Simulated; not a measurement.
# CdO (model cell, started as NiAs type): phonons and vibrational spectra, part 2 of 2

Task: relax CdO (model cell, started as NiAs type), then find its harmonic phonons.

DFT PBEsol, scalar-relativistic, plane waves, PAW; PAW set soft_1.

So far. Step 4 (Tight relaxation): The forces vanish by symmetry and the pressure is -0.001 GPa, within the tolerances set. The cell now holds 13.10 Å³/atom. Step 5 (Linear response at the zone centre): Before it was imposed, the acoustic sum rule was missed by 5.7e-5 eV/Å². Small misses are needed for a sound result but don't prove that mesh and cutoff are converged. The lowest optical mode is real, 58.8 cm⁻¹. The relaxed cell has a = 3.253, c = 5.717 Å (conventional setting).

The structure was built from a prototype and need not be the compound's stable phase.

### Step 6. Phonons on a q mesh

Stability and thermal properties need the whole zone. Linear response on a 3×3×2 q mesh gives force constants as far as a supercell of that size would.

The input, input.yaml:

```yaml
crystal:
  lattice:
    - [3.2529767387, 0.0, 0.0]
    - [-1.6264883693, 2.8171604937, 0.0]
    - [0.0, 0.0, 5.7174310197]
  atoms:
    - { symbol: Cd, position: [0.0, 0.0, 0.0] }
    - { symbol: Cd, position: [0.0, 0.0, 0.5] }
    - { symbol: O, position: [0.3333333333, 0.6666666667, 0.25] }
    - { symbol: O, position: [0.6666666667, 0.3333333333, 0.75] }
kpoints:
  mp_grid: { grid: [15, 15, 8] }
hamiltonian:
  xc: pbesol
  pseudopotentials: { kind: paw, paw: { folder: soft_1 }, xc_functional: pbe }
scf:
  occupations: { method: methfessel_paxton, width: 0.2 }
output:
  eigenvalues: true
phonons:
  method: dfpt
  qmesh: [3, 3, 2]
  temperatures: { t_max: 1000, t_step: 50 }
  qpath:
    path:
      - [[0.0, 0.0, 0.0], [0.5, 0.0, 0.0], [0.33333333, 0.33333333, 0.0], [0.0, 0.0, 0.0], [0.0, 0.0, 0.5], [0.5, 0.0, 0.5], [0.33333333, 0.33333333, 0.5], [0.0, 0.0, 0.5]]
      - [[0.5, 0.0, 0.5], [0.5, 0.0, 0.0]]
      - [[0.33333333, 0.33333333, 0.5], [0.33333333, 0.33333333, 0.0]]
    npoints: 10
```

Run with:

```bash
$ dft run input.yaml --threads 4 --pin off --max-ram 10240MiB --backend cpu --events-out ev --progress --plain --runs-dir out
```

Numbers of over 12 decimals in the logs are rounded to 6 here.

The program printed:

```text
Warning: phonons: the dynamical matrix that this run interpolates holds no multipole term above the dipole-dipole one, and a site of this crystal is no centre of inversion, so its interpolated transverse optical and acoustic branches and sound speeds can stay off near Gamma, and the density of states and the thermodynamics with them. What a run solves at a wave vector of phonons.qpoints, Gamma apart, where the deck admits one, is free of this, and under fd what a larger phonons.supercell samples
[...]
Crystal: 4 atoms, lattice volume = 52.395 Å³
Basis set: ecut = 420 eV, 1051 PW (Γ), exchange–correlation on 48×48×80 points (8 copies of the dense FFT grid, shifted against one another)
Bands: 32, of which v1, the nominal top of the filled ones, is band 26 counted from 1 (25 counted from 0)
Symmetry: 24 space group operations
k-points: 135 of 1800
[...]
SCF iter   1: F=—  HF=-17489.709668 eV  |F-HF|=—  |Δ(HF+E_count)|=         —  Δρ=9.82e-2  dr2=3.76e0  ethr=3.10e-3  ⟨swp⟩=4.5  Hψ=14974  notcnv=0
[...]
SCF iter  11: F=-17488.729422 eV  HF=-17488.729422 eV  |F-HF|=0.00e0  |Δ(HF+E_count)|=  7.28e-12  S|Δr|=    0.00e0  Δρ=1.05e-7  dr2=6.01e-12  ethr=1.00e-12  ⟨swp⟩=10.0  Hψ=21032  notcnv=0
SCF 1 converged in 11 iterations: F = -17488.729422 eV  dr2 = 6.01e-12
[...]
SCF iter   3: F=-17488.729422 eV  HF=-17488.729422 eV  |F-HF|=7.28e-12  |Δ(HF+E_count)|=  3.64e-12  S|Δr|=    0.00e0  Δρ=7.35e-8  dr2=1.12e-12  ethr=1.00e-12  ⟨swp⟩=2.0  Hψ=9495  notcnv=0
SCF 2 converged in 3 iterations: F = -17488.729422 eV  dr2 = 1.12e-12
phonons: the bands overlap, so this run is a metal and interpolates without the dipole-dipole term. If the crystal is really an insulator or semiconductor, its LO-TO splitting is missing
NSCF: frozen V_eff on 135 k-points
WARN: eigensolver did not converge (k=0): 1 band(s) unlocked after 20 sweeps at ethr=1.41e-12 eV (storage-precision floor; scheduled 1.00e-12 eV) (lowest unlocked band 31, counted from 0; max residual 2.36e-6 eV among the unlocked bands, 2.36e-6 eV over every band; other slots of this pass that fall short are told together in one closing line; warning suppressed until the next SCF loop or pass starts)
WARN: eigensolver did not converge in 4 slots of this pass, the one above among them; of largest residual over every band (k=10): 1 band(s) unlocked (lowest unlocked band 31, counted from 0; max residual 2.47e-6 eV among the unlocked bands, 2.47e-6 eV over every band); of lowest unlocked band (k=0): band 31
[...]
DFPT response loops at q = (0, 0, 0) (fractional): preconditioner auto → Kerker (q_TF=auto, 2.725 Å⁻¹) (partly filled bands, converged f_vac=0.019); β = 1.00, the filter's whole step (`scf.mixing.beta` (0.50) is not read by the response loops under this deck's `scf.mixing.preconditioner`; to damp them name `kerker` or `kerker_dos`, under which they read `scf.mixing.beta`, and type it under 1.00, their step now; both keys bind the ground state too); Broyden in place of MSR1
[...]
SCF converged after 11 iterations
[...]
Free energy (F): -17488.729422 eV
[...]
Internal energy: -17488.736059 eV  (E = F + TS)
E sigma→0 (E₀):  -17488.731081 eV
Entropy (-TS):   0.006637 eV (1.659 meV/atom)
Fermi energy:    12.301375 eV
[...]
--- Band table (eV; the first three rows and the last of 135) ---
  k-point 0: bands = [... 22 lower, 11.1082, 11.1082, 11.6520, 12.3096, 12.3096, 16.8456, 18.9684, 25.1338, ... 2 higher]
  k-point 1: bands = [... 22 lower, 11.1623, 11.1623, 12.1661, 12.2699, 12.2699, 16.6342, 19.2327, 25.2229, ... 2 higher]
  k-point 2: bands = [... 22 lower, 11.3116, 11.3116, 12.1551, 12.1551, 12.9985, 16.1278, 19.8919, 24.4890, ... 2 higher]
  k-point 134: bands = [... 22 lower, 9.4028, 9.4028, 12.0410, 12.0410, 18.4592, 18.4592, 19.1154, 19.1154, ... 2 higher]
--- Phonons (Γ-DFPT): 4 representative perturbations + reference (Σ response iterations 16) ---
  ASR residual: 5.473e-5 → 0.000e0 eV/Å²; symmetrization residual: 4.780e-7 eV/Å²
  ASR residual per site (eV/Å²): 5.47e-5 5.47e-5 2.15e-5 2.15e-5
[...]
--- Phonons (arbitrary-q DFPT): 6 irreducible q on the 3×3×2 mesh ---
  q = [0.0000, 0.0000, 0.0000] (star 1, of the zone-centre solve; hermiticity 7.68e-8, symmetrization 8.96e-11): -0.00 0.00 0.00 58.84 58.84 214.24 214.24 228.96 247.75 247.75 250.49 424.84
  q = [0.0000, 0.0000, -0.5000] (star 1, 4 solved perturbations in 1135 linear systems a pass and spin channel, the states on 488 of 1800 k-point pairs; hermiticity 1.12e-7, symmetrization 1.53e-9): 35.39 35.39 35.39 35.39 157.87 157.87 236.78 236.78 236.78 236.78 423.32 423.32
[...]
sum rule: each row above includes the acoustic sum rule's correction from the zone centre's row sums; it moved no ω² by more than (0.60 cm⁻¹)²
  mesh force constants: q→R imaginary residual 0.00e0; ASR residual 5.473e-5 → 0.000e0 eV/Å²; symmetrization residual 3.997e-15 eV/Å²
  interpolated dispersion: 93 rows × 12 modes
  density of states and harmonic sums: on the 24×24×12 q-mesh, interpolated from the force constants of a 3×3×2 supercell (no non-analytic term)
  largest difference from the sums on the solved wave vectors: F 3.39e-2 eV, S 4.82e-5 and C_V 1.43e-5 eV/K
  zero-point energy: 0.158460 eV/cell   skipped modes (ω ≤ 0): 3   left out of the sums: 3.62e-5 of the cell's modes: C_V's classical limit lies that fraction below 3 k_B per atom; for a crystal, a wire or a layer, F and S can be off by more, and a phonons.interpolated_qmesh denser along its periods is the remedy for the sampling
```

Wall time 12 min (4 threads of Arm Neoverse V1, shared host); peak memory 3.6 GiB; 47 min of CPU time.

Numbers from this step:

```
sum-rule residual before enforcement                    : 5.47e-5 eV/Å²
lowest frequency on the path                            : 0 cm⁻¹
highest frequency on the path or at a solved wavevector : 442.8 cm⁻¹
mean frequency                                          : 213 cm⁻¹
Debye temperature (second moment)                       : 449 K
logarithmic mean frequency                              : 178.8 cm⁻¹
lowest mode on the q mesh (acoustic modes at Γ apart)   : 35.39 cm⁻¹
zero-point energy per atom                              : 39.62 meV
heat capacity at 300 K                                  : 22.46 J/(mol atoms K)
vibrational entropy at 300 K                            : 30.09 J/(mol atoms K)
```

Frequencies (cm⁻¹) solved at each irreducible wavevector; negative means imaginary. Frequencies by wavevector, by row:

```csv
q in reciprocal lattice units,star,mode 1,mode 2,mode 3,mode 4,mode 10,mode 11,mode 12
0 0 0,1,0,0,0,58.8,247.8,250.5,424.8
0 0 -0.5,1,35.4,35.4,35.4,35.4,236.8,423.3,423.3
0 0.3333 0,6,52.5,70.8,81.1,115.1,353.1,359.4,410.9
0 0.3333 -0.5,6,74.5,74.5,118.3,118.3,284.1,398.3,398.3
0.3333 0.3333 0,2,76.2,110.3,110.3,150.2,343,343,400.3
0.3333 0.3333 -0.5,2,113,113,133.4,133.4,363.1,372,372
```

Interpolated from a 3×3×2 q mesh. The phonon branches at the labelled points (cm⁻¹):

```csv
point,branch 1,branch 2,branch 3,branch 4,branch 9,branch 10,branch 11,branch 12
Γ,0,0,0,59,248,248,250,425
M,72,79,87,126,310,317,394,437
K,76,110,110,150,340,343,343,400
Γ,0,0,0,59,248,248,250,425
A,35,35,35,35,237,237,423,423
L,84,84,135,135,274,274,422,422
H,113,113,133,133,363,363,372,372
A,35,35,35,35,237,237,423,423
jump to L,84,84,135,135,274,274,422,422
M,72,79,87,126,310,317,394,437
jump to H,113,113,133,133,363,363,372,372
K,76,110,110,150,340,343,343,400
```

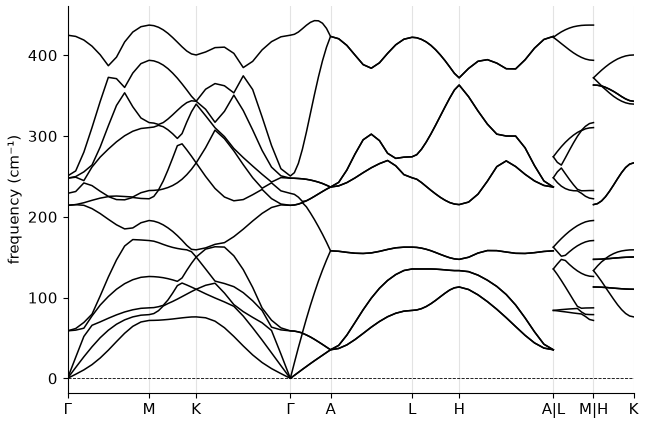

Phonon branches along the path.

The phonon density of states has structure finer than the step of the table below, so its rows give means over 20 cm⁻¹, whole bins alone (the curve runs from 2.5 to 442 cm⁻¹). Peaks (cm⁻¹: height): 82.5: 0.0733, 157.5: 0.0656, 227.5: 0.0559, 392.5: 0.0390.

Tetrahedra on a 24×24×12 mesh, mean over bins of 5 cm-1. Interpolated from a 3×3×2 q mesh. Phonon density of states against wavenumber; means over each step:

```csv
wavenumber (cm⁻¹),phonon density of states (1/cm⁻¹/cell)
20,0.00278
40,0.0113
60,0.0314
80,0.0634
100,0.0488
120,0.0387
140,0.0230
160,0.0482
180,0.0251
200,0.00652
220,0.0253
240,0.0380
260,0.0359
280,0.0324
300,0.0347
320,0.0261
340,0.0127
360,0.0104
380,0.0276
400,0.0335
420,0.0204
```

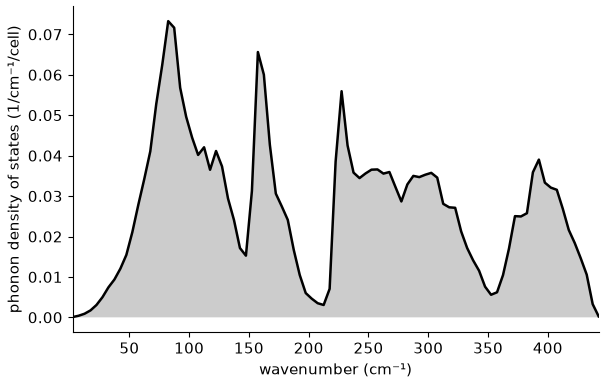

Phonon density of states, plotted against wavenumber.

The partial phonon density of states has structure finer than the step of the table below, so its rows give means over 25 cm⁻¹, whole bins alone (the curve runs from -10 to 465 cm⁻¹). Peaks (cm⁻¹: height): Cd 85.7: 0.0699, 160.4: 0.0596; O 226.2: 0.0467, 262.1: 0.0372, 390.6: 0.0354.

Phonopy on the run's constants, 21x21x11 mesh, Gaussian sigma 3.4 cm-1. Interpolated from a 3×3×2 q mesh. The partial phonon density of states by wavenumber; means over each step; values in 1/cm⁻¹/cell:

```csv
wavenumber (cm⁻¹),Cd,O
25,0.00406,5.1e-4
50,0.0182,0.00149
75,0.0538,0.00234
100,0.0476,0.00183
125,0.0339,0.00134
150,0.0330,0.00115
175,0.0311,0.00180
200,0.00623,0.00112
225,0.00202,0.0309
250,0.00245,0.0328
275,0.00220,0.0312
300,0.00208,0.0320
325,0.00114,0.0215
350,3.8e-4,0.00883
375,6.6e-4,0.0228
400,6.5e-4,0.0318
425,2.6e-4,0.0160
450,1.6e-5,6.2e-4
```

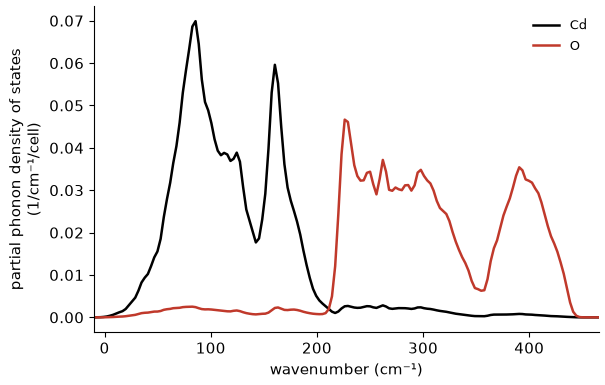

Partial phonon density of states, plotted against wavenumber.

Harmonic thermodynamic functions per atom, from the density of states. Interpolated from a 3×3×2 q mesh. Thermodynamic functions, by row:

```csv
T (K),F_vib (meV/atom),S (J/mol-atom/K),C_V (J/mol-atom/K)
0,39.62,0,0
50,39.09,3.273,6.159
100,35.71,9.81,13.08
200,19.24,21.43,20.03
300,-7.68,30.09,22.46
400,-42.44,36.71,23.48
500,-83.33,42.01,23.98
600,-129.2,46.41,24.27
700,-179.3,50.17,24.44
800,-233,53.44,24.56
900,-289.9,56.34,24.64
1000,-349.7,58.93,24.69
```

Harmonic mean-square displacement, third of the trace. Interpolated from a 3×3×2 q mesh. Mean square displacements, by row:

```csv
T (K),Cd1 U_eq (Å²),Cd2 U_eq (Å²),O3 U_eq (Å²),O4 U_eq (Å²)
0,0.00154,0.00154,0.00393,0.00393
100,0.00345,0.00345,0.00524,0.00524
300,0.00946,0.00946,0.01062,0.01062
600,0.01873,0.01873,0.02004,0.02004
```

Symmetry leaves 6 wavevectors to solve. The lowest mode among them, the acoustic zeros apart, lies at q = (0, 0, -0.5) and is real, 35.4 cm⁻¹.

### Step 7. Another isotope, element Cd, natural mass 112.414 amu

An isotope changes the mass and not the force constants, so no new electronic calculation is needed; the shifts show which modes move this element.

The same force constants with the mass of Cd changed from 112.414 to 115.905 u (phonopy, no LO-TO term). Both lists are sorted by frequency; levels can cross, so a row need not hold one and the same mode. Modes under 3 cm⁻¹ are left out. Isotope shifts, by row, the first 40 of 45 rows:

```csv
q,rank,natural mass (cm⁻¹),changed mass (cm⁻¹)
0 0 0,4,58.84,57.95
0 0 0,5,58.84,57.95
0 0 0,6,214.2,214.2
0 0 0,7,214.2,214.2
0 0 0,8,229,225.5
0 0 0,9,247.8,247.3
0 0 0,10,247.8,247.3
0 0 0,11,250.5,250
0 0 0,12,424.8,424.8
0 0 -0.5,1,35.39,34.89
0 0 -0.5,2,35.39,34.89
0 0 -0.5,3,35.39,34.89
0 0 -0.5,4,35.39,34.89
0 0 -0.5,5,157.9,155.7
0 0 -0.5,6,157.9,155.7
0 0 -0.5,7,236.8,236.5
0 0 -0.5,8,236.8,236.5
0 0 -0.5,9,236.8,236.5
0 0 -0.5,10,236.8,236.5
0 0 -0.5,11,423.3,422.8
0 0 -0.5,12,423.3,422.8
0 0.3333 0,1,52.52,51.79
0 0.3333 0,2,70.84,69.84
0 0.3333 0,3,81.06,79.83
0 0.3333 0,4,115.1,113.4
0 0.3333 0,5,158.7,156.4
0 0.3333 0,6,186.3,183.7
0 0.3333 0,7,220.7,220.4
0 0.3333 0,8,225.4,225.4
0 0.3333 0,9,298,297.8
0 0.3333 0,10,353.1,352.8
0 0.3333 0,11,359.4,359.4
0 0.3333 0,12,410.9,410.6
0 0.3333 -0.5,1,74.49,73.41
0 0.3333 -0.5,2,74.49,73.41
0 0.3333 -0.5,3,118.2,116.6
0 0.3333 -0.5,4,118.2,116.6
0 0.3333 -0.5,5,158.8,156.4
0 0.3333 -0.5,6,158.8,156.4
0 0.3333 -0.5,7,268.6,268.4
```

A mode of this element alone would shift by -1.52 %. The highest zone-centre frequency without the field goes from 424.8 to 424.8 cm⁻¹ (+0.0 %). The product of the frequency ratios over all optical modes at Γ is 0.950; the product rule, (m/m′)^(3k/2) (M′/M)^(3/2) with k = 2 such atoms and M the mass of the cell, gives 0.950.

### Step 8. Isotope substitution, element O, natural mass 15.999 amu

The same for O, from 16.00 to 18.00 u.

The same force constants with the mass of O changed from 15.999 to 17.999 u (phonopy, no LO-TO term). Both lists are sorted by frequency; levels can cross, so a row need not hold one and the same mode. Modes under 3 cm⁻¹ are left out. Isotope shifts, by row, the first 40 of 45 rows:

```csv
q,rank,natural mass (cm⁻¹),changed mass (cm⁻¹)
0 0 0,4,58.84,58.84
0 0 0,5,58.84,58.84
0 0 0,6,214.2,202
0 0 0,7,214.2,202
0 0 0,8,229,229
0 0 0,9,247.8,235.4
0 0 0,10,247.8,235.4
0 0 0,11,250.5,238
0 0 0,12,424.8,400.5
0 0 -0.5,1,35.39,35.22
0 0 -0.5,2,35.39,35.22
0 0 -0.5,3,35.39,35.22
0 0 -0.5,4,35.39,35.22
0 0 -0.5,5,157.9,157.1
0 0 -0.5,6,157.9,157.1
0 0 -0.5,7,236.8,224.3
0 0 -0.5,8,236.8,224.3
0 0 -0.5,9,236.8,224.3
0 0 -0.5,10,236.8,224.3
0 0 -0.5,11,423.3,401.1
0 0 -0.5,12,423.3,401.1
0 0.3333 0,1,52.52,52.25
0 0.3333 0,2,70.84,70.55
0 0.3333 0,3,81.06,81.06
0 0.3333 0,4,115.1,115
0 0.3333 0,5,158.7,158.3
0 0.3333 0,6,186.3,185.7
0 0.3333 0,7,220.7,209.2
0 0.3333 0,8,225.4,212.7
0 0.3333 0,9,298,282
0 0.3333 0,10,353.1,334
0 0.3333 0,11,359.4,339.2
0 0.3333 0,12,410.9,388.3
0 0.3333 -0.5,1,74.49,74.3
0 0.3333 -0.5,2,74.49,74.3
0 0.3333 -0.5,3,118.2,117.7
0 0.3333 -0.5,4,118.2,117.7
0 0.3333 -0.5,5,158.8,158.6
0 0.3333 -0.5,6,158.8,158.6
0 0.3333 -0.5,7,268.6,253.9
```

A mode of this element alone would shift by -5.72 %. The highest zone-centre frequency without the field goes from 424.8 to 400.5 cm⁻¹ (-5.7 %). The product of the frequency ratios over all optical modes at Γ is 0.719; the product rule, (m/m′)^(3k/2) (M′/M)^(3/2) with k = 2 such atoms and M the mass of the cell, gives 0.719.

### Step 9. Outcome

```
space group after relaxation (within 0.01 Å)            : P6_3/mmc
volume per atom                                         : 13.1 Å³
electronic character                                    : no gap on this mesh
highest optical mode at the zone centre (no LO-TO term) : 425 cm⁻¹
lowest optical zone-centre mode                         : 58.8 cm⁻¹
lowest mode on the q mesh (acoustic modes at Γ apart)   : 35.4 cm⁻¹
highest frequency on the path or at a solved wavevector : 443 cm⁻¹
zero-point energy per atom                              : 39.6 meV
heat capacity at 300 K                                  : 22.5 J/(mol atoms K)
vibrational entropy at 300 K                            : 30.1 J/(mol atoms K)
Debye temperature (second moment)                       : 449 K
imaginary modes on the 3×3×2 q mesh                     : none
```

What this shows: The structure is a minimum as far as tested: no mode is imaginary at the 6 irreducible wavevectors of the 3×3×2 mesh, and the softest away from the acoustic zeros lies at 35 cm⁻¹. The optical modes at Γ span 59 to 425 cm⁻¹. The highest mode in this list at Γ, 424.8 cm⁻¹, is mostly motion of O (100 % of the kinetic energy). With no gap, or one that is small against the smearing, the frequencies hang on the k mesh and the smearing, most of all near Kohn anomalies. A semilocal functional can close a gap that the real compound would have, so the metallic treatment may be an artefact of the level. The PAW files were made for PBE and serve the other functionals too. A phonon run warned that its eigensolver left some bands unconverged in a pass. The starting cell was built on a prototype and not taken from a measurement, so the phase need not exist. These are harmonic frequencies at zero temperature: anharmonic shifts, linewidths and thermal expansion are left out.

[Logs are printed without paths, hosts, clocks, repeated set-up lines and the standing remarks that a program may print on its own settings, such as how far it seeks lower states.]

[Hosts, paths, dates, database ids (printed as entryN), source tags and the programs' standing remarks are cut or masked in the printed files.]
